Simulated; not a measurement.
**Run report: C2H6BBr, molecular dynamics (part 1 of 4)**

The run: molecular dynamics of C2H6BBr. Method and program: RKS PBE0-D4/def2-SVP.

It belongs to a series of runs on one base structure; here: dynamics from the highest image of the converged band. Figures and captions count atoms from 1; the log counts them from 0 in places.

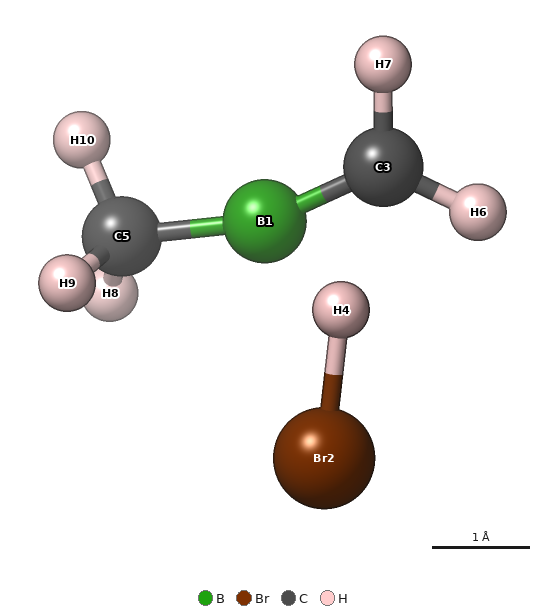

Figure 1. The structure as given in the input (ball-and-stick view, seen at a tilt; atoms are numbered from 1 in the order of the input). Bond lengths as drawn: Br–H 1.58 Å, B–C 1.41 to 1.53 Å and C–H 1.09 to 1.10 Å.

## Input file
```yaml
crystal:
  periodic: [false, false, false]
  atoms:
    - { symbol: B, position_ang: [-0.194726, 0.144801, 0.138546] }
    - { symbol: Br, position_ang: [0.100993, -1.006641, -2.289274] }
    - { symbol: C, position_ang: [-0.334585, 1.449664, -0.390183] }
    - { symbol: H, position_ang: [0.439641, 0.290421, -1.455523] }
    - { symbol: C, position_ang: [0.14931, -1.012965, 1.078102] }
    - { symbol: H, position_ang: [-0.846833, 1.739667, -1.308284] }
    - { symbol: H, position_ang: [0.018831, 2.281786, 0.234637] }
    - { symbol: H, position_ang: [-0.672686, -1.744856, 1.111634] }
    - { symbol: H, position_ang: [1.06985, -1.537285, 0.784104] }
    - { symbol: H, position_ang: [0.270205, -0.604592, 2.096342] }
basis:
  gaussian: { orbitals: def2-SVP }
hamiltonian:
  xc: pbe0
  dispersion: d4
md:
  timestep: 0.5
  n_steps: 151
  ensemble: nve
  temperature: 300.0
  initial_velocities: maxwell_boltzmann
  seed: 8983
```

Hardware: 2 threads of Arm Neoverse V2, 24 GiB of memory available, shared host.

Run as:
```bash
dft run input.yaml --threads 2 --pin off --max-ram 3072MiB --backend cpu --events-out ev --progress --plain --runs-dir out
```

## Log
```
Engine: dft, aarch64-unknown-linux-gnu
Functional definition: PBE0
  parameter a = 0.25
  parameter kappa = 0.804
  parameter beta = 0.06672455060314922
  exchange = (1 - a)*pbe_x(kappa = kappa, mu = beta*pi^2/3) + a*exact_x
  correlation = pbe_c(beta = beta)
1154 factors; integrals over basis functions are off by at most 3.0e-4 eV
mean field evaluation 1: about -72863.2690 eV, gradient 5.5e1 eV
mean field evaluation 2: about -72859.0849 eV, gradient 6.3e1 eV
mean field evaluation 4: about -72870.7048 eV, gradient 3.1e0 eV
mean field evaluation 8: about -72870.7504 eV, gradient 5.3e-2 eV
mean field evaluation 16: about -72870.7504 eV, gradient 1.6e-5 eV
mean field -72870.75036347 eV, -2677.9506822889 hartree, gradient 1.6e-5 eV, S^2 0.000000; 0 other end points of the search recorded, 0 dependent functions left out
the calculation of the forces begins
reference -72870.75039021 eV, -2677.9506832715 hartree; 29, 29 occupied and 75, 75 virtual orbitals, 1154 factors
md step     0: t =     0.00 fs  T =   300.0 K  F+E_penalty+E_count = -72870.91853279 eV  E_kin = 0.310224 eV  conserved = -72870.60830879 eV  (27 SCF iters)
these checks for a lower state are left out or cut short: starts, cluster_reference, orbital_swaps, neighbouring_geometries, increment
1154 factors; integrals over basis functions are off by at most 3.0e-4 eV
mean field -72870.74160096 eV, -2677.9503602725 hartree, gradient 2.3e-5 eV, S^2 0.000000; 0 other end points of the search recorded, 0 dependent functions left out
the calculation of the forces begins
reference -72870.74162772 eV, -2677.9503612561 hartree; 29, 29 occupied and 75, 75 virtual orbitals, 1154 factors
md step     1: t =     0.50 fs  T =   291.7 K  F+E_penalty+E_count = -72870.90969794 eV  E_kin = 0.301622 eV  conserved = -72870.60807614 eV  (31 SCF iters, 3 dispersion substeps)
[... from here on the SCF iterations and repeated set-up lines of each step are left out, up to the last step ...]
md step     2: t =     1.00 fs  T =   269.5 K  F+E_penalty+E_count = -72870.88630968 eV  E_kin = 0.278666 eV  conserved = -72870.60764355 eV  (31 SCF iters, 3 dispersion substeps)
md step     3: t =     1.50 fs  T =   239.6 K  F+E_penalty+E_count = -72870.85493173 eV  E_kin = 0.247771 eV  conserved = -72870.60716055 eV  (31 SCF iters, 3 dispersion substeps)
md step     4: t =     2.00 fs  T =   209.2 K  F+E_penalty+E_count = -72870.82307511 eV  E_kin = 0.216324 eV  conserved = -72870.60675104 eV  (31 SCF iters, 3 dispersion substeps)
md step     5: t =     2.50 fs  T =   184.4 K  F+E_penalty+E_count = -72870.79719101 eV  E_kin = 0.190692 eV  conserved = -72870.60649906 eV  (31 SCF iters, 3 dispersion substeps)
md step     6: t =     3.00 fs  T =   169.1 K  F+E_penalty+E_count = -72870.78127787 eV  E_kin = 0.174831 eV  conserved = -72870.60644711 eV  (31 SCF iters, 3 dispersion substeps)
md step     7: t =     3.50 fs  T =   164.0 K  F+E_penalty+E_count = -72870.77616787 eV  E_kin = 0.169570 eV  conserved = -72870.60659799 eV  (31 SCF iters, 3 dispersion substeps)
md step     8: t =     4.00 fs  T =   166.9 K  F+E_penalty+E_count = -72870.77948250 eV  E_kin = 0.172567 eV  conserved = -72870.60691520 eV  (31 SCF iters, 3 dispersion substeps)
md step     9: t =     4.50 fs  T =   173.0 K  F+E_penalty+E_count = -72870.78624317 eV  E_kin = 0.178920 eV  conserved = -72870.60732331 eV  (31 SCF iters, 3 dispersion substeps)
md step    10: t =     5.00 fs  T =   176.4 K  F+E_penalty+E_count = -72870.79012948 eV  E_kin = 0.182422 eV  conserved = -72870.60770788 eV  (31 SCF iters, 3 dispersion substeps)
md step    11: t =     5.50 fs  T =   171.6 K  F+E_penalty+E_count = -72870.78534408 eV  E_kin = 0.177418 eV  conserved = -72870.60792619 eV  (31 SCF iters, 3 dispersion substeps)
md step    12: t =     6.00 fs  T =   155.7 K  F+E_penalty+E_count = -72870.76884753 eV  E_kin = 0.160999 eV  conserved = -72870.60784812 eV  (31 SCF iters, 3 dispersion substeps)
md step    13: t =     6.50 fs  T =   130.4 K  F+E_penalty+E_count = -72870.74228806 eV  E_kin = 0.134856 eV  conserved = -72870.60743248 eV  (31 SCF iters, 3 dispersion substeps)
md step    14: t =     7.00 fs  T =   102.2 K  F+E_penalty+E_count = -72870.71246773 eV  E_kin = 0.105664 eV  conserved = -72870.60680417 eV  (31 SCF iters, 3 dispersion substeps)
md step    15: t =     7.50 fs  T =    80.3 K  F+E_penalty+E_count = -72870.68927314 eV  E_kin = 0.083024 eV  conserved = -72870.60624894 eV  (25 SCF iters, 3 dispersion substeps)
md step    16: t =     8.00 fs  T =    72.7 K  F+E_penalty+E_count = -72870.68128843 eV  E_kin = 0.075223 eV  conserved = -72870.60606553 eV  (25 SCF iters, 3 dispersion substeps)
md step    17: t =     8.50 fs  T =    82.2 K  F+E_penalty+E_count = -72870.69132766 eV  E_kin = 0.084968 eV  conserved = -72870.60635922 eV  (25 SCF iters, 3 dispersion substeps)
md step    18: t =     9.00 fs  T =   104.3 K  F+E_penalty+E_count = -72870.71486888 eV  E_kin = 0.107903 eV  conserved = -72870.60696542 eV  (28 SCF iters, 3 dispersion substeps)
md step    19: t =     9.50 fs  T =   130.5 K  F+E_penalty+E_count = -72870.74248048 eV  E_kin = 0.134901 eV  conserved = -72870.60757914 eV  (31 SCF iters, 3 dispersion substeps)
md step    20: t =    10.00 fs  T =   151.3 K  F+E_penalty+E_count = -72870.76440452 eV  E_kin = 0.156450 eV  conserved = -72870.60795437 eV  (31 SCF iters, 3 dispersion substeps)
md step    21: t =    10.50 fs  T =   160.9 K  F+E_penalty+E_count = -72870.77439264 eV  E_kin = 0.166387 eV  conserved = -72870.60800549 eV  (31 SCF iters, 3 dispersion substeps)
md step    22: t =    11.00 fs  T =   158.0 K  F+E_penalty+E_count = -72870.77119439 eV  E_kin = 0.163410 eV  conserved = -72870.60778445 eV  (31 SCF iters, 3 dispersion substeps)
md step    23: t =    11.50 fs  T =   145.5 K  F+E_penalty+E_count = -72870.75790517 eV  E_kin = 0.150497 eV  conserved = -72870.60740862 eV  (31 SCF iters, 3 dispersion substeps)
md step    24: t =    12.00 fs  T =   128.8 K  F+E_penalty+E_count = -72870.74020422 eV  E_kin = 0.133202 eV  conserved = -72870.60700224 eV  (31 SCF iters, 3 dispersion substeps)
md step    25: t =    12.50 fs  T =   113.8 K  F+E_penalty+E_count = -72870.72439068 eV  E_kin = 0.117722 eV  conserved = -72870.60666840 eV  (26 SCF iters, 3 dispersion substeps)
md step    26: t =    13.00 fs  T =   105.6 K  F+E_penalty+E_count = -72870.71570539 eV  E_kin = 0.109226 eV  conserved = -72870.60647938 eV  (26 SCF iters, 3 dispersion substeps)
md step    27: t =    13.50 fs  T =   107.0 K  F+E_penalty+E_count = -72870.71713464 eV  E_kin = 0.110661 eV  conserved = -72870.60647380 eV  (26 SCF iters, 3 dispersion substeps)
md step    28: t =    14.00 fs  T =   118.1 K  F+E_penalty+E_count = -72870.72876867 eV  E_kin = 0.122114 eV  conserved = -72870.60665478 eV  (26 SCF iters, 3 dispersion substeps)
md step    29: t =    14.50 fs  T =   136.1 K  F+E_penalty+E_count = -72870.74775660 eV  E_kin = 0.140769 eV  conserved = -72870.60698775 eV  (26 SCF iters, 3 dispersion substeps)
md step    30: t =    15.00 fs  T =   156.2 K  F+E_penalty+E_count = -72870.76889315 eV  E_kin = 0.161495 eV  conserved = -72870.60739776 eV  (31 SCF iters, 3 dispersion substeps)
md step    31: t =    15.50 fs  T =   172.2 K  F+E_penalty+E_count = -72870.78586282 eV  E_kin = 0.178093 eV  conserved = -72870.60776945 eV  (31 SCF iters, 3 dispersion substeps)
md step    32: t =    16.00 fs  T =   179.0 K  F+E_penalty+E_count = -72870.79309839 eV  E_kin = 0.185136 eV  conserved = -72870.60796207 eV  (31 SCF iters, 3 dispersion substeps)
md step    33: t =    16.50 fs  T =   174.2 K  F+E_penalty+E_count = -72870.78796772 eV  E_kin = 0.180113 eV  conserved = -72870.60785486 eV  (31 SCF iters, 3 dispersion substeps)
md step    34: t =    17.00 fs  T =   159.7 K  F+E_penalty+E_count = -72870.77254290 eV  E_kin = 0.165117 eV  conserved = -72870.60742563 eV  (31 SCF iters, 3 dispersion substeps)
md step    35: t =    17.50 fs  T =   142.1 K  F+E_penalty+E_count = -72870.75377018 eV  E_kin = 0.146949 eV  conserved = -72870.60682135 eV  (31 SCF iters, 3 dispersion substeps)
md step    36: t =    18.00 fs  T =   130.3 K  F+E_penalty+E_count = -72870.74109724 eV  E_kin = 0.134767 eV  conserved = -72870.60633060 eV  (26 SCF iters, 3 dispersion substeps)
md step    37: t =    18.50 fs  T =   131.4 K  F+E_penalty+E_count = -72870.74207188 eV  E_kin = 0.135848 eV  conserved = -72870.60622374 eV  (25 SCF iters, 3 dispersion substeps)
md step    38: t =    19.00 fs  T =   146.8 K  F+E_penalty+E_count = -72870.75831685 eV  E_kin = 0.151755 eV  conserved = -72870.60656144 eV  (27 SCF iters, 3 dispersion substeps)
md step    39: t =    19.50 fs  T =   171.6 K  F+E_penalty+E_count = -72870.78462786 eV  E_kin = 0.177474 eV  conserved = -72870.60715415 eV  (31 SCF iters, 3 dispersion substeps)
md step    40: t =    20.00 fs  T =   197.3 K  F+E_penalty+E_count = -72870.81177834 eV  E_kin = 0.204069 eV  conserved = -72870.60770934 eV  (31 SCF iters, 3 dispersion substeps)
md step    41: t =    20.50 fs  T =   215.6 K  F+E_penalty+E_count = -72870.83094135 eV  E_kin = 0.222927 eV  conserved = -72870.60801390 eV  (31 SCF iters, 3 dispersion substeps)
md step    42: t =    21.00 fs  T =   221.5 K  F+E_penalty+E_count = -72870.83703848 eV  E_kin = 0.229028 eV  conserved = -72870.60801052 eV  (31 SCF iters, 3 dispersion substeps)
md step    43: t =    21.50 fs  T =   214.7 K  F+E_penalty+E_count = -72870.82978353 eV  E_kin = 0.222020 eV  conserved = -72870.60776320 eV  (31 SCF iters, 3 dispersion substeps)
md step    44: t =    22.00 fs  T =   198.7 K  F+E_penalty+E_count = -72870.81281600 eV  E_kin = 0.205428 eV  conserved = -72870.60738808 eV  (31 SCF iters, 3 dispersion substeps)
md step    45: t =    22.50 fs  T =   178.8 K  F+E_penalty+E_count = -72870.79192481 eV  E_kin = 0.184921 eV  conserved = -72870.60700345 eV  (30 SCF iters, 3 dispersion substeps)
md step    46: t =    23.00 fs  T =   161.0 K  F+E_penalty+E_count = -72870.77316074 eV  E_kin = 0.166455 eV  conserved = -72870.60670588 eV  (31 SCF iters, 3 dispersion substeps)
md step    47: t =    23.50 fs  T =   149.6 K  F+E_penalty+E_count = -72870.76125834 eV  E_kin = 0.154697 eV  conserved = -72870.60656097 eV  (25 SCF iters, 3 dispersion substeps)
md step    48: t =    24.00 fs  T =   146.9 K  F+E_penalty+E_count = -72870.75854826 eV  E_kin = 0.151948 eV  conserved = -72870.60660029 eV  (25 SCF iters, 3 dispersion substeps)
md step    49: t =    24.50 fs  T =   152.4 K  F+E_penalty+E_count = -72870.76443959 eV  E_kin = 0.157621 eV  conserved = -72870.60681825 eV  (25 SCF iters, 3 dispersion substeps)
md step    50: t =    25.00 fs  T =   162.8 K  F+E_penalty+E_count = -72870.77552662 eV  E_kin = 0.168358 eV  conserved = -72870.60716897 eV  (31 SCF iters, 3 dispersion substeps)
md step    51: t =    25.50 fs  T =   172.9 K  F+E_penalty+E_count = -72870.78636428 eV  E_kin = 0.178801 eV  conserved = -72870.60756316 eV  (31 SCF iters, 3 dispersion substeps)
md step    52: t =    26.00 fs  T =   177.0 K  F+E_penalty+E_count = -72870.79093524 eV  E_kin = 0.183063 eV  conserved = -72870.60787253 eV  (31 SCF iters, 3 dispersion substeps)
md step    53: t =    26.50 fs  T =   170.9 K  F+E_penalty+E_count = -72870.78469325 eV  E_kin = 0.176738 eV  conserved = -72870.60795533 eV  (31 SCF iters, 3 dispersion substeps)
md step    54: t =    27.00 fs  T =   153.8 K  F+E_penalty+E_count = -72870.76671398 eV  E_kin = 0.158992 eV  conserved = -72870.60772208 eV  (31 SCF iters, 3 dispersion substeps)
md step    55: t =    27.50 fs  T =   129.3 K  F+E_penalty+E_count = -72870.74094814 eV  E_kin = 0.133730 eV  conserved = -72870.60721812 eV  (31 SCF iters, 3 dispersion substeps)
md step    56: t =    28.00 fs  T =   105.1 K  F+E_penalty+E_count = -72870.71537500 eV  E_kin = 0.108718 eV  conserved = -72870.60665696 eV  (31 SCF iters, 3 dispersion substeps)
md step    57: t =    28.50 fs  T =    89.3 K  F+E_penalty+E_count = -72870.69868489 eV  E_kin = 0.092360 eV  conserved = -72870.60632497 eV  (28 SCF iters, 3 dispersion substeps)
md step    58: t =    29.00 fs  T =    86.6 K  F+E_penalty+E_count = -72870.69598190 eV  E_kin = 0.089592 eV  conserved = -72870.60638991 eV  (24 SCF iters, 3 dispersion substeps)
md step    59: t =    29.50 fs  T =    96.2 K  F+E_penalty+E_count = -72870.70628736 eV  E_kin = 0.099506 eV  conserved = -72870.60678135 eV  (25 SCF iters, 3 dispersion substeps)
md step    60: t =    30.00 fs  T =   112.5 K  F+E_penalty+E_count = -72870.72355028 eV  E_kin = 0.116288 eV  conserved = -72870.60726264 eV  (31 SCF iters, 3 dispersion substeps)
md step    61: t =    30.50 fs  T =   128.2 K  F+E_penalty+E_count = -72870.74016114 eV  E_kin = 0.132552 eV  conserved = -72870.60760899 eV  (31 SCF iters, 3 dispersion substeps)
md step    62: t =    31.00 fs  T =   138.0 K  F+E_penalty+E_count = -72870.75041170 eV  E_kin = 0.142691 eV  conserved = -72870.60772098 eV  (31 SCF iters, 3 dispersion substeps)
md step    63: t =    31.50 fs  T =   139.8 K  F+E_penalty+E_count = -72870.75216431 eV  E_kin = 0.144546 eV  conserved = -72870.60761848 eV  (31 SCF iters, 3 dispersion substeps)
md step    64: t =    32.00 fs  T =   134.7 K  F+E_penalty+E_count = -72870.74669426 eV  E_kin = 0.139316 eV  conserved = -72870.60737822 eV  (31 SCF iters, 3 dispersion substeps)
md step    65: t =    32.50 fs  T =   126.2 K  F+E_penalty+E_count = -72870.73755746 eV  E_kin = 0.130470 eV  conserved = -72870.60708724 eV  (31 SCF iters, 3 dispersion substeps)
md step    66: t =    33.00 fs  T =   118.4 K  F+E_penalty+E_count = -72870.72922126 eV  E_kin = 0.122399 eV  conserved = -72870.60682248 eV  (31 SCF iters, 3 dispersion substeps)
md step    67: t =    33.50 fs  T =   115.2 K  F+E_penalty+E_count = -72870.72580662 eV  E_kin = 0.119160 eV  conserved = -72870.60664687 eV  (25 SCF iters, 3 dispersion substeps)
md step    68: t =    34.00 fs  T =   119.4 K  F+E_penalty+E_count = -72870.73005625 eV  E_kin = 0.123452 eV  conserved = -72870.60660428 eV  (25 SCF iters, 3 dispersion substeps)
md step    69: t =    34.50 fs  T =   131.4 K  F+E_penalty+E_count = -72870.74262281 eV  E_kin = 0.135910 eV  conserved = -72870.60671282 eV  (25 SCF iters, 3 dispersion substeps)
md step    70: t =    35.00 fs  T =   149.7 K  F+E_penalty+E_count = -72870.76179008 eV  E_kin = 0.154832 eV  conserved = -72870.60695829 eV  (31 SCF iters, 3 dispersion substeps)
md step    71: t =    35.50 fs  T =   170.6 K  F+E_penalty+E_count = -72870.78372856 eV  E_kin = 0.176439 eV  conserved = -72870.60728984 eV  (30 SCF iters, 3 dispersion substeps)
md step    72: t =    36.00 fs  T =   189.3 K  F+E_penalty+E_count = -72870.80334292 eV  E_kin = 0.195723 eV  conserved = -72870.60761968 eV  (31 SCF iters, 3 dispersion substeps)
md step    73: t =    36.50 fs  T =   201.0 K  F+E_penalty+E_count = -72870.81569137 eV  E_kin = 0.207858 eV  conserved = -72870.60783321 eV  (31 SCF iters, 3 dispersion substeps)
md step    74: t =    37.00 fs  T =   203.0 K  F+E_penalty+E_count = -72870.81777432 eV  E_kin = 0.209952 eV  conserved = -72870.60782272 eV  (31 SCF iters, 3 dispersion substeps)
md step    75: t =    37.50 fs  T =   195.9 K  F+E_penalty+E_count = -72870.81013269 eV  E_kin = 0.202584 eV  conserved = -72870.60754898 eV  (31 SCF iters, 3 dispersion substeps)
md step    76: t =    38.00 fs  T =   184.0 K  F+E_penalty+E_count = -72870.79732577 eV  E_kin = 0.190226 eV  conserved = -72870.60710006 eV  (31 SCF iters, 3 dispersion substeps)
md step    77: t =    38.50 fs  T =   173.9 K  F+E_penalty+E_count = -72870.78647462 eV  E_kin = 0.179793 eV  conserved = -72870.60668208 eV  (28 SCF iters, 3 dispersion substeps)
md step    78: t =    39.00 fs  T =   171.7 K  F+E_penalty+E_count = -72870.78410362 eV  E_kin = 0.177598 eV  conserved = -72870.60650517 eV  (31 SCF iters, 3 dispersion substeps)
md step    79: t =    39.50 fs  T =   180.2 K  F+E_penalty+E_count = -72870.79299304 eV  E_kin = 0.186355 eV  conserved = -72870.60663763 eV  (31 SCF iters, 3 dispersion substeps)
md step    80: t =    40.00 fs  T =   197.4 K  F+E_penalty+E_count = -72870.81114291 eV  E_kin = 0.204177 eV  conserved = -72870.60696600 eV  (31 SCF iters, 3 dispersion substeps)
md step    81: t =    40.50 fs  T =   218.7 K  F+E_penalty+E_count = -72870.83342779 eV  E_kin = 0.226131 eV  conserved = -72870.60729645 eV  (30 SCF iters, 3 dispersion substeps)
md step    82: t =    41.00 fs  T =   238.9 K  F+E_penalty+E_count = -72870.85451150 eV  E_kin = 0.247025 eV  conserved = -72870.60748683 eV  (30 SCF iters, 3 dispersion substeps)
md step    83: t =    41.50 fs  T =   254.9 K  F+E_penalty+E_count = -72870.87110511 eV  E_kin = 0.263612 eV  conserved = -72870.60749326 eV  (30 SCF iters, 3 dispersion substeps)
md step    84: t =    42.00 fs  T =   266.4 K  F+E_penalty+E_count = -72870.88277262 eV  E_kin = 0.275430 eV  conserved = -72870.60734289 eV  (30 SCF iters, 3 dispersion substeps)
md step    85: t =    42.50 fs  T =   275.2 K  F+E_penalty+E_count = -72870.89164413 eV  E_kin = 0.284557 eV  conserved = -72870.60708665 eV  (30 SCF iters, 3 dispersion substeps)
md step    86: t =    43.00 fs  T =   285.2 K  F+E_penalty+E_count = -72870.90172171 eV  E_kin = 0.294938 eV  conserved = -72870.60678331 eV  (30 SCF iters, 3 dispersion substeps)
```

Cost: the PBE0-D4/def2-SVP dynamics run behind this (10 atoms in its input) took 5.6 min (wall time) on 2 threads of Arm Neoverse V2. The machine was shared, so the time is rough. The program was a development build.
